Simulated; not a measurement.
# Ga4AsN3: what a guessed cell relaxes into, part 3 of 3

Where does this trial cell of Ga4AsN3 go when cell and atoms are let free?

DFT PBE, scalar-relativistic, plane waves, PAW. Earlier steps stand in the parts before.

## 4. Final relaxation

The end of the coarse run is made exact in the group found at a tolerance of 0.06 Å and reduced to its primitive cell.

File input.yaml:

```yaml
crystal:
  lattice:
    - [3.3494301245, 0.0, 0.0]
    - [0.0, 3.3494301245, 0.0]
    - [0.0, 0.0, 9.089994274]
  atoms:
    - { symbol: Ga, position: [0.0, 0.0, 0.0] }
    - { symbol: Ga, position: [0.5, 0.5, 0.2861485856] }
    - { symbol: Ga, position: [0.0, 0.0, 0.5] }
    - { symbol: Ga, position: [0.5, 0.5, 0.7138514144] }
    - { symbol: As, position: [0.5, 0.5, 0.0] }
    - { symbol: "N", position: [0.0, 0.0, 0.7189994869] }
    - { symbol: "N", position: [0.0, 0.0, 0.2810005131] }
    - { symbol: "N", position: [0.5, 0.5, 0.5] }
basis:
  ecutwfc: 420
kpoints:
  mp_grid: { grid: [12, 12, 4] }
hamiltonian:
  xc: pbe
scf:
  occupations: { method: gaussian, width: 0.1 }
output:
  forces: true
  stress: true
  eigenvalues: true
  write_density: true
  write_potential: true
  elf: true
  volumetric_format: npy
relax:
  adjacent_minimum: "off"
  f_tol: 0.01
  max_steps: 80
  cell: { stress_tol: 0.05 }
```

Launch:

```sh
$ dft run input.yaml --threads 1 --pin off --max-ram 2560MiB --backend cpu --events-out ev --progress --plain --runs-dir out
```

The log of the run:

```text
Warning: RAYON_NUM_THREADS=1 ignored (pool sized by the plan → 1); use --threads N
Engine: dft, x86_64-unknown-linux-gnu
Pseudopotentials: kind: paw
Pseudopotential: Ga, paw, valence charge 13, recommended cutoff 420 eV (normal), Ga.paw
Pseudopotential: As, paw, valence charge 15, recommended cutoff 420 eV (normal), As.paw
Pseudopotential: N, paw, valence charge 5, recommended cutoff 420 eV (normal), N.paw
Functional definition: PBE
  parameter kappa = 0.804
  parameter beta = 0.06672455060314922
  exchange = pbe_x(kappa = kappa, mu = beta*pi^2/3)
  correlation = pbe_c(beta = beta)
Crystal: 8 atoms, lattice volume = 101.978 Å³
Basis set: ecut = 420 eV, 1999 PW (Γ), exchange–correlation on 48×48×128 points (8 copies of the dense FFT grid, shifted against one another)
Bands: 50, of which v1, the nominal top of the filled ones, is band 41 counted from 1 (40 counted from 0)
Symmetry: 16 space group operations
Space group: P4/mmm (ITA 123), of the structure as read, at distance tolerance 4.7e-5 Å
k-points: 84 of 576
Non-local potential: Ga, projectors of the file, l = 0: 2, l = 1: 2, l = 2: 3, l = 3: 1
Non-local potential: As, projectors of the file, l = 0: 2, l = 1: 2, l = 2: 3, l = 3: 1
Non-local potential: N, projectors of the file, l = 0: 2, l = 1: 2, l = 2: 1
PAW form: soft (Blöchl's): semilocal exchange-correlation on the pseudo side does not see the compensation charge
PAW one-centre angular grid: Ga, 590 points (default); XC on 64 Gauss nodes
PAW one-centre angular grid: As, 590 points (default); XC on 64 Gauss nodes
PAW one-centre angular grid: N, 110 points (default); XC on 64 Gauss nodes
Initial density: superposition of atomic densities (neutral atoms: chi_scale 0, normalization atom), corrected by the library's trained network
Initial wavefunctions: pseudopotential atomic-orbital guess
Functional: x = pbe(κ = 0.804, μ = 0.2195149727645171), c = pbe(β = 0.06672455060314922)
SCF iter   1: F=—  HF=-21137.379556 eV  |F-HF|=—  |Δ(HF+E_count)|=         —  Δρ=4.37e-3  dr2=3.28e-2  ethr=1.77e-3  ⟨swp⟩=6.1  Hψ=17170  notcnv=0  defer=40
preconditioner: auto → Kerker (q_TF=auto, 2.631 Å⁻¹)  [metal: Δε(μ)=0.019 eV  Ē_g=15.449 eV  σ=0.100 eV  W_gap=0.10  n_scr=26 (ndim 8)  ℏωp=31.2 eV  f_vac=0.000  D(μ)=2.02/eV (n_scr^D=8)]
SCF iter   2: F=—  HF=-21137.376167 eV  |F-HF|=—  |Δ(HF+E_count)|=   3.39e-3  Δρ=2.28e-3  dr2=1.01e-2  ethr=4.00e-5  ⟨swp⟩=1.0  Hψ=4872  notcnv=0  defer=47
SCF iter   3: F=—  HF=-21137.375223 eV  |F-HF|=—  |Δ(HF+E_count)|=   9.45e-4  Δρ=7.06e-4  dr2=8.66e-4  ethr=1.23e-5  ⟨swp⟩=2.0  Hψ=6917  notcnv=0  defer=47
SCF iter   4: F=—  HF=-21137.374727 eV  |F-HF|=—  |Δ(HF+E_count)|=   4.95e-4  Δρ=3.36e-4  dr2=2.02e-4  ethr=1.06e-6  ⟨swp⟩=2.0  Hψ=7077  notcnv=0  defer=47
SCF iter   5: F=—  HF=-21137.374720 eV  |F-HF|=—  |Δ(HF+E_count)|=   7.34e-6  Δρ=1.08e-4  dr2=2.03e-5  ethr=2.47e-7  ⟨swp⟩=2.0  Hψ=7363  notcnv=0  defer=47
SCF iter   6: F=—  HF=-21137.374757 eV  |F-HF|=—  |Δ(HF+E_count)|=   3.76e-5  Δρ=7.49e-5  dr2=4.36e-6  ethr=2.47e-8  ⟨swp⟩=2.2  Hψ=7354  notcnv=0  defer=47
SCF iter   7: F=—  HF=-21137.374757 eV  |F-HF|=—  |Δ(HF+E_count)|=   2.80e-7  Δρ=1.64e-5  dr2=2.92e-7  ethr=5.32e-9  ⟨swp⟩=2.0  Hψ=7244  notcnv=0  defer=47
SCF iter   8: F=—  HF=-21137.374757 eV  |F-HF|=—  |Δ(HF+E_count)|=   9.04e-8  Δρ=8.56e-6  dr2=6.50e-8  ethr=1.22e-10  ⟨swp⟩=14.0  Hψ=35758  notcnv=0
SCF iter   9: F=-21137.374757 eV  HF=-21137.374757 eV  |F-HF|=1.02e-8  |Δ(HF+E_count)|=   5.08e-8  Δρ=3.01e-6  dr2=1.52e-8  ethr=7.93e-11  ⟨swp⟩=7.9  Hψ=25394  notcnv=0
SCF 1 converged in 9 iterations: F = -21137.374757 eV  dr2 = 1.52e-8
relax step   1: F+E_penalty+E_count = -21137.37475700 eV  Δ(F+E_penalty+E_count) = +0.000e0 eV  max|allowed force component| = 2.163e-2 eV/Å  Δτ_max = 0.0000 Å  P = -0.350 GPa  Ω = 101.978 Å³  (9 SCF iters, dr2 threshold 1.00e-7 eV, accepted)
Crystal: 8 atoms, lattice volume = 101.711 Å³
Initial density: handed on by an earlier stage of this run
Initial wavefunctions: those handed on with the density
iter 1 solved again at ethr=2.70e-7 eV; its pass at ethr=3.10e-3 eV (dr2=2.21e-4 eV) is discarded
SCF iter   1: F=—  HF=-21137.375769 eV  |F-HF|=—  |Δ(HF+E_count)|=         —  Δρ=4.83e-4  dr2=2.23e-4  ethr=2.70e-7  ⟨swp⟩=2.1  Hψ=17219  notcnv=0
preconditioner: auto → Kerker (q_TF=auto, 2.632 Å⁻¹)  [metal: Δε(μ)=0.011 eV  Ē_g=15.459 eV  σ=0.100 eV  W_gap=0.06  n_scr=26 (ndim 8)  ℏωp=31.2 eV  f_vac=0.000  D(μ)=2.42/eV (n_scr^D=16)]
SCF iter   2: F=—  HF=-21137.375807 eV  |F-HF|=—  |Δ(HF+E_count)|=   3.77e-5  Δρ=2.57e-4  dr2=1.08e-4  ethr=2.70e-7  ⟨swp⟩=1.0  Hψ=4200  notcnv=0
SCF iter   3: F=—  HF=-21137.375795 eV  |F-HF|=—  |Δ(HF+E_count)|=   1.25e-5  Δρ=5.04e-5  dr2=1.99e-5  ethr=1.31e-7  ⟨swp⟩=2.6  Hψ=7040  notcnv=0
SCF iter   4: F=—  HF=-21137.375793 eV  |F-HF|=—  |Δ(HF+E_count)|=   1.25e-6  Δρ=3.35e-5  dr2=2.85e-6  ethr=2.43e-8  ⟨swp⟩=2.0  Hψ=5242  notcnv=0
iter 5 did not close the SCF: its close was put off for the readings that it lacked (scf_convergence_deferred on its scf_iter line)
SCF iter   5: F=-21137.375792 eV  HF=-21137.375792 eV  |F-HF|=3.57e-7  |Δ(HF+E_count)|=   1.33e-6  Δρ=1.20e-5  dr2=4.83e-7  ethr=3.48e-9  ⟨swp⟩=2.0  Hψ=7466  notcnv=0
SCF iter   6: F=-21137.375792 eV  HF=-21137.375792 eV  |F-HF|=1.08e-7  |Δ(HF+E_count)|=   1.83e-8  Δρ=6.83e-6  dr2=9.57e-8  ethr=5.89e-10  ⟨swp⟩=6.5  Hψ=28212  notcnv=0
SCF 2 converged in 6 iterations: F = -21137.375792 eV  dr2 = 9.57e-8
relax step   2: F+E_penalty+E_count = -21137.37579193 eV  Δ(F+E_penalty+E_count) = -1.035e-3 eV  max|allowed force component| = 7.744e-3 eV/Å  Δτ_max = 0.0027 Å  P = -0.051 GPa  Ω = 101.711 Å³  energy of the carried Pulay correction = +5.417e-4 eV  (6 SCF iters, dr2 threshold 8.00e-7 eV, accepted)
Crystal: 8 atoms, lattice volume = 101.654 Å³
iter 1 solved again at ethr=2.14e-8 eV; its pass at ethr=3.10e-3 eV (dr2=1.75e-5 eV) is discarded
SCF iter   1: F=—  HF=-21137.375939 eV  |F-HF|=—  |Δ(HF+E_count)|=         —  Δρ=1.66e-4  dr2=1.92e-5  ethr=2.14e-8  ⟨swp⟩=2.0  Hψ=16875  notcnv=0
preconditioner: auto → Kerker (q_TF=auto, 2.632 Å⁻¹)  [metal: Δε(μ)=0.010 eV  Ē_g=15.462 eV  σ=0.100 eV  W_gap=0.06  n_scr=26 (ndim 8)  ℏωp=31.3 eV  f_vac=0.000  D(μ)=2.41/eV (n_scr^D=16)]
SCF iter   2: F=—  HF=-21137.376000 eV  |F-HF|=—  |Δ(HF+E_count)|=   6.10e-5  Δρ=8.72e-5  dr2=7.13e-6  ethr=2.14e-8  ⟨swp⟩=1.0  Hψ=4200  notcnv=0
SCF iter   3: F=—  HF=-21137.375999 eV  |F-HF|=—  |Δ(HF+E_count)|=   1.35e-6  Δρ=1.45e-5  dr2=1.22e-6  ethr=8.69e-9  ⟨swp⟩=2.0  Hψ=6541  notcnv=0
SCF iter   4: F=—  HF=-21137.375999 eV  |F-HF|=—  |Δ(HF+E_count)|=   7.47e-8  Δρ=8.44e-6  dr2=2.27e-7  ethr=1.49e-9  ⟨swp⟩=2.1  Hψ=7456  notcnv=0
iter 5 did not close the SCF: its close was put off for the readings that it lacked (scf_convergence_deferred on its scf_iter line)
SCF iter   5: F=-21137.375998 eV  HF=-21137.375999 eV  |F-HF|=5.71e-8  |Δ(HF+E_count)|=   1.03e-7  Δρ=3.59e-6  dr2=6.51e-8  ethr=2.76e-10  ⟨swp⟩=2.0  Hψ=7194  notcnv=0
SCF iter   6: F=-21137.375999 eV  HF=-21137.375999 eV  |F-HF|=1.08e-8  |Δ(HF+E_count)|=   3.82e-9  Δρ=1.99e-6  dr2=1.03e-8  ethr=7.95e-11  ⟨swp⟩=5.5  Hψ=26300  notcnv=0
SCF 3 converged in 6 iterations: F = -21137.375999 eV  dr2 = 1.03e-8
relax step   3: F+E_penalty+E_count = -21137.37599854 eV  Δ(F+E_penalty+E_count) = -2.066e-4 eV  max|allowed force component| = 9.279e-3 eV/Å  Δτ_max = 0.0009 Å  P = +0.022 GPa  Ω = 101.654 Å³  energy of the carried Pulay correction = +6.588e-4 eV  (6 SCF iters, dr2 threshold 1.59e-7 eV, accepted)
[... 10 lines left out ...]
relax step   4: F+E_penalty+E_count = -21137.37593047 eV  Δ(F+E_penalty+E_count) = +6.807e-5 eV  max|allowed force component| = 4.406e-2 eV/Å  Δτ_max = 0.0026 Å  P = +0.093 GPa  Ω = 101.654 Å³  energy of the carried Pulay correction = +6.590e-4 eV  (7 SCF iters, dr2 threshold 2.01e-8 eV, rejected (line search))
[... 14 lines left out ...]
relax step   5: F+E_penalty+E_count = -21137.37598850 eV  Δ(F+E_penalty+E_count) = +1.003e-5 eV  max|allowed force component| = 1.448e-3 eV/Å  Δτ_max = 0.0004 Å  P = +0.016 GPa  Ω = 101.678 Å³  energy of the carried Pulay correction = +6.104e-4 eV  (10 SCF iters, accepted)
Initial wavefunctions: pseudopotential atomic-orbital guess (no wavefunctions were taken with the density)
iter 1 solved again at ethr=5.74e-8 eV; its pass at ethr=3.10e-3 eV (dr2=4.71e-5 eV) is discarded
SCF iter   1: F=—  HF=-21137.375295 eV  |F-HF|=—  |Δ(HF+E_count)|=         —  Δρ=1.70e-5  dr2=5.65e-8  ethr=5.74e-8  ⟨swp⟩=2.7  Hψ=26448  notcnv=0
preconditioner: auto → Kerker (q_TF=auto, 2.632 Å⁻¹)  [metal: Δε(μ)=0.009 eV  Ē_g=15.462 eV  σ=0.100 eV  W_gap=0.05  n_scr=26 (ndim 8)  ℏωp=31.2 eV  f_vac=0.000  D(μ)=2.42/eV (n_scr^D=16)]
SCF iter   2: F=—  HF=-21137.375360 eV  |F-HF|=—  |Δ(HF+E_count)|=   6.55e-5  Δρ=9.91e-6  dr2=1.84e-8  ethr=6.89e-11  ⟨swp⟩=2.2  Hψ=7693  notcnv=0
SCF iter   3: F=—  HF=-21137.375360 eV  |F-HF|=—  |Δ(HF+E_count)|=   3.57e-8  Δρ=2.67e-6  dr2=1.21e-9  ethr=2.25e-11  ⟨swp⟩=2.0  Hψ=7647  notcnv=0
SCF iter   4: F=—  HF=-21137.375360 eV  |F-HF|=—  |Δ(HF+E_count)|=   1.96e-9  Δρ=5.63e-7  dr2=2.55e-10  ethr=1.47e-12  ⟨swp⟩=2.0  Hψ=7653  notcnv=0
iter 5 did not close the SCF: its close was put off for the readings that it lacked (scf_convergence_deferred on its scf_iter line)
SCF iter   5: F=-21137.375360 eV  HF=-21137.375360 eV  |F-HF|=2.55e-11  |Δ(HF+E_count)|=  2.18e-11  Δρ=1.45e-7  dr2=2.38e-11  ethr=1.00e-12  ⟨swp⟩=3.0  Hψ=7982  notcnv=0
SCF iter   6: F=-21137.375360 eV  HF=-21137.375360 eV  |F-HF|=7.28e-12  |Δ(HF+E_count)|=  7.28e-12  Δρ=7.09e-8  dr2=1.05e-11  ethr=1.00e-12  ⟨swp⟩=5.2  Hψ=19676  notcnv=0
SCF 6 converged in 6 iterations: F = -21137.375360 eV  dr2 = 1.05e-11
relax step   6: F+E_penalty+E_count = -21137.37536014 eV  Δ(F+E_penalty+E_count) = +6.284e-4 eV  max|allowed force component| = 1.525e-3 eV/Å  Δτ_max = 0.0000 Å  P = +0.008 GPa  Ω = 101.678 Å³  stress off target by 2.82e-2 GPa  SCF on the basis re-selected at this cell (its energy is not comparable with the rows above)  (6 SCF iters)
basis re-selected at this cell: Δ(F+E_penalty+E_count) = +6.284e-4 eV, ΔP = -0.008 GPa vs the last step (what re-selecting the basis moved, of the pressure what is left beyond the Pulay correction that the steps carried, after the strain that the cell walked since its last selection, with what the two solves' SCF thresholds leave and, on support functions, any second-order correction that the steps lacked; it is no measure of the basis error at this ecutwfc). This SCF's stress stands 2.82e-2 GPa from its target on what of the cell is left free (relax.cell.stress_tol is 5.00e-2 GPa) and its largest allowed force component is 1.52e-3 eV/Å (relax.f_tol is 1.00e-2 eV/Å): within both
SCF converged after 6 iterations
Free energy (F): -21137.375360 eV
Harris-Foulkes:  -21137.375360 eV  (|F-HF|=7.28e-12)
Internal energy: -21137.363248 eV  (E = F + TS)
E sigma→0 (E₀):  -21137.369304 eV
Entropy (-TS):   -0.012112 eV (-1.514 meV/atom)
Fermi energy:    10.917679 eV
--- Per-component energies (eV) ---
  E_band       = -215.974563
  E_kinetic    = 949.306763
  E_local      = -8877.145516  (includes V_loc(G=0)·N_el)
  E_nonlocal   = 1178.454768
  E_hartree    = 4281.539944
  E_xc         = -532.095401
  E_vxc        = -536.247179  (∫ρ·V_xc dr)
  E_paw        = -10185.268914  (= ΣΔE_a)
  E_vpaw       = -1493.423183  (= ΣTr[D̂ρ^β])
  E_aug_tail   = -0.000203  (compensation charges beyond the density's cutoff)
  E_ewald      = -7952.154690
  E_smearing   = -0.012112  (= −TS)
  E_closure    = 0.000000  (closes the sum)
  Σ components = -21137.375360   (vs F -21137.375360, Δ=0.00e0)
--- Forces (eV/Å), atoms counted from 1 ---
  atom   1  Ga     0.00000000     0.00000000     0.00000000
  atom   2  Ga    -0.00000000     0.00000000     0.00152468
  atom   3  Ga     0.00000000     0.00000000     0.00000000
  atom   4  Ga     0.00000000     0.00000000    -0.00152468
  atom   5  As     0.00000000    -0.00000000     0.00000000
  atom   6  N      0.00000000     0.00000000     0.00013755
  atom   7  N     -0.00000000     0.00000000    -0.00013755
  atom   8  N      0.00000000    -0.00000000    -0.00000000
  max |Σ_I F_I| component: 2.17e-19 eV/Å
--- Stress (GPa, compression-positive) ---
        0.025966       0.000000       0.000000
        0.000000       0.025966       0.000000
        0.000000       0.000000      -0.028245
  P = ⅓ Tr σ = 0.0079 GPa (0.079 kbar)
--- Band table (eV; the first three rows and the last of 84) ---
  k-point 0: bands = ["-24.5202", "-24.5031", "-24.4505", "-24.4418", "-24.4418", "-4.8749", "-4.4993", "-4.2161", "-4.1954", "-4.1564", "-4.0407", "-4.0407", "-3.7271", "-3.3946", "-3.3798", "-3.3073", "-3.3073", "-3.3043", "-3.3043", "-3.2973", "-3.2861", "-3.1341", "-3.0586", "-3.0412", "-2.9478", "-2.9478", "-2.8196", "-2.6680", "-0.0464", "4.9558", "6.0089", "7.0277", "8.0924", "8.0924", "9.3729", "9.3729", "9.4570", "9.5450", "9.5450", "10.2286", "10.8163", "10.8163", "12.2088", "13.7769", "14.3657", "15.8165", "18.2230", "18.3734", "18.6749", "19.3992"]
  k-point 1: bands = ["-24.5202", "-24.5031", "-24.4505", "-24.4418", "-24.4418", "-4.8327", "-4.5216", "-4.2061", "-4.1953", "-4.1564", "-4.0407", "-4.0407", "-3.7344", "-3.3947", "-3.3797", "-3.3070", "-3.3070", "-3.3045", "-3.3045", "-3.2973", "-3.2861", "-3.2587", "-3.1341", "-3.0506", "-3.0412", "-2.9479", "-2.9479", "-2.0826", "-0.2827", "5.0015", "5.8964", "7.4472", "8.1450", "8.1450", "9.0391", "9.0391", "9.2395", "9.9162", "9.9162", "10.1180", "10.7288", "10.7288", "12.4428", "12.9369", "14.8707", "15.8270", "18.0513", "18.2633", "19.5637", "19.8165"]
  k-point 2: bands = ["-24.5202", "-24.5031", "-24.4505", "-24.4418", "-24.4418", "-4.7773", "-4.5578", "-4.1953", "-4.1881", "-4.1564", "-4.0407", "-4.0407", "-3.7578", "-3.4364", "-3.3948", "-3.3796", "-3.3065", "-3.3065", "-3.3049", "-3.3049", "-3.2974", "-3.2860", "-3.1341", "-3.0542", "-3.0412", "-2.9480", "-2.9480", "-1.6461", "-0.6087", "5.0466", "5.8119", "8.2141", "8.2141", "8.2860", "8.4013", "8.8448", "8.8448", "10.1880", "10.1880", "10.4647", "10.5843", "10.5843", "11.5578", "13.8109", "14.3283", "15.8377", "17.9241", "18.8108", "20.1406", "20.1406"]
  k-point 83: bands = ["-24.5280", "-24.4830", "-24.4448", "-24.4448", "-24.4426", "-4.6382", "-4.4058", "-4.1418", "-4.1062", "-4.0802", "-4.0802", "-4.0121", "-3.7713", "-3.4535", "-3.3595", "-3.3595", "-3.3447", "-3.3447", "-3.2417", "-3.2415", "-3.1665", "-3.1214", "-3.0035", "-2.9710", "-2.9710", "-1.0748", "-0.9822", "-0.6392", "1.3685", "4.7799", "4.7799", "5.3620", "5.3620", "5.9385", "6.1746", "6.9619", "7.1989", "7.5133", "7.5133", "8.8661", "8.8661", "10.1292", "12.1007", "13.5128", "13.5979", "16.4817", "16.4817", "18.1016", "19.3677", "19.3677"]
--- Relaxed structure (5 steps of the walk, 4 accepted, 1 SCFs on fresh bases) ---
  F+E_penalty+E_count = -21137.37536014 eV   max|allowed force component| = 1.525e-3 eV/Å   (the final SCF, on the basis selected at the relaxed cell)
  cell:  # Å, volume = 101.6776 Å³
    - [3.3494935098019596, 9.492536861183042e-35, 0.0]
    - [9.492536861183042e-35, 3.3494935098019596, 0.0]
    - [0.0, 0.0, 9.062898011957504]
  atoms:
    - { symbol: Ga, position: [1.123051320019057e-36, -1.7863535059053126e-36, 3.727320047613487e-21] }
    - { symbol: Ga, position: [0.49999999999999994, 0.49999999999999994, 0.28579680852526507] }
    - { symbol: Ga, position: [6.962918184118154e-36, -6.633021858862555e-37, 0.5] }
    - { symbol: Ga, position: [0.49999999999999994, 0.49999999999999994, 0.714203191474735] }
    - { symbol: As, position: [0.49999999999999994, 0.49999999999999994, 3.727320047613487e-21] }
    - { symbol: N, position: [4.492205280076228e-37, -1.0002175818919726e-36, 0.7193097667107498] }
    - { symbol: N, position: [8.984410560152456e-37, -4.386919218824442e-37, 0.2806902332892503] }
    - { symbol: N, position: [0.49999999999999994, 0.49999999999999994, 0.5] }
```

It took 6.1 min on 1 thread of Intel Xeon at 2.50GHz (Skylake/Cascade Lake), shared host; peak memory 0.63 GiB.

The steps of the relaxation:

```csv
step,E - E(step 1) (eV/cell),largest force component (eV/Å),pressure (GPa),volume (Å³)
1,0.0000,0.0216,-0.35,101.98
2,-0.0010,0.0077,-0.05,101.71
3,-0.0012,0.0093,0.02,101.65
4,-0.0012,0.0441,0.09,101.65
5,-0.0012,0.0014,0.02,101.68
6,-0.0006,0.0015,0.01,101.68
```

Step 1 is the start. Step 6 repeats the geometry before it on a plane-wave basis chosen anew for that cell, so its energy need not be comparable with the rows above. Step 4 was tried and not accepted.

|  | before | after | change |
| --- | --- | --- | --- |
| a (Å) | 3.349 | 3.349 | 0.0 % |
| b (Å) | 3.349 | 3.349 | 0.0 % |
| c (Å) | 9.090 | 9.063 | -0.3 % |
| volume (Å³/atom) | 12.75 | 12.71 | -0.3 % |
| shortest distance (Å) | 1.944 | 1.941 | -0.1 % |
| space group (0.01 Å) | P4/mmm | P4/mmm | same |

The run keeps the 16 symmetry operations of the start, so it could not have lowered the symmetry.

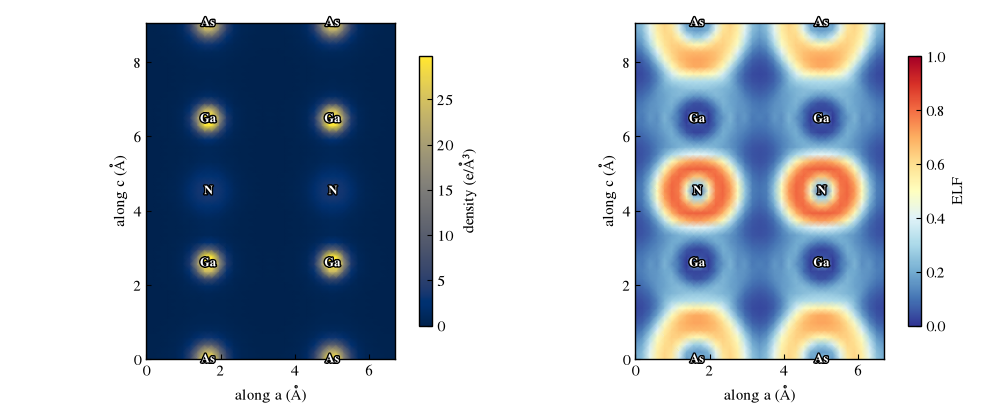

Density (left) and ELF (right) in a lattice plane of the grid's cell (edges 3.35 and 9.06 Å, at 0.500 of the third edge), which holds Ga and As and N. Only atoms in the plane are labelled; the density scale stops at 29.75 e/Å³. Both are smooth fields of the valence electrons: close to the nuclei they are not physical.

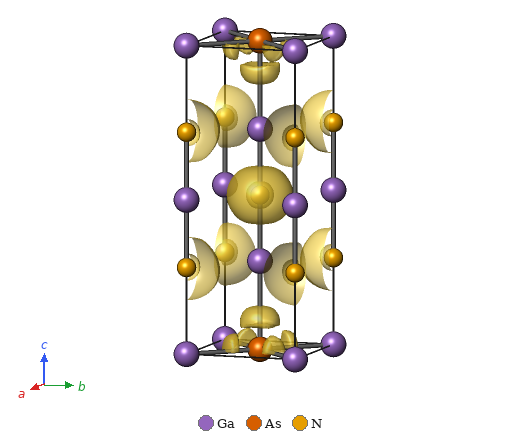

Surface of ELF = 0.65, drawn in one cell.

Maxima of ELF outside the ion cores: 0.84 in the shell around N, 0.7 Å from N; 0.71 on the As–Ga line, 1.0 Å from As.

## 5. Results

The summary covers parts 1 to 3. Changes of volume or cell count from the first structure of part 1.

```
                                                              quantity                                                                      value
                                symmetry at the end (tolerance 0.05 Å)                                               space group P4/mmm (No. 123)
                                                     conventional cell  a = 3.349 Å, b = 3.349 Å, c = 9.063 Å, α = 90.00°, β = 90.00°, γ = 90.00°
                                                                volume                                                              12.71 Å³/atom
energy over the elements (uncorrected; H, N, O, F and Cl as molecules)                                                              +0.36 eV/atom
                                                       gap on the mesh                                                               none (metal)
```

In words: The space group P4/mmm (No. 123) is kept, and the volume per atom shrinks by 21.1 % from the first guess. The formation energy is positive, so the separate elements lie lower. No finished test with a distortion of lower symmetry is shown, so the end may be a saddle point.
